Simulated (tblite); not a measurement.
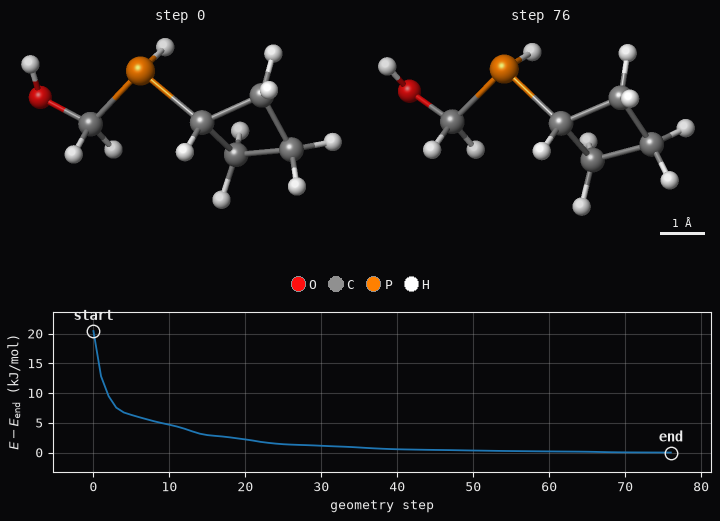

First and last geometry of a relaxation of C5H11OP, with the history of the run. A ball-and-stick model, seen at a tilt.

Computed with GFN2-xTB geometry optimisation, gas phase (tblite 0.8.0). 

**Read the history and describe the run.**

It converged. The largest move after the best rigid fit is that of an H atom, 0.46 Å. Largest moves by element: H 0.46 Å, O 0.29 Å, C 0.18 Å, P 0.10 Å. Near-neighbour distances that change, for instance: C–P 1.842 → 1.877 Å, C–O 1.433 → 1.404 Å, C–P 1.881 → 1.857 Å, H–P 1.420 → 1.400 Å. Among the angles between lasting bonds that change: O–C–H 106.7° → 111.5°, C–O–H 105.1° → 109.1°, C–C–C 86.7° → 89.8°. Among other motions, torsion angles change about C–O by about 25°. After 76 geometry steps the energy has fallen by 20.4 kJ/mol.

The GFN2-xTB geometry optimisation behind this (18 atoms in its input) took 0.46 s of wall time on one thread of Arm Neoverse V1, with a peak memory of 0.18 GiB. The host was shared with other jobs.
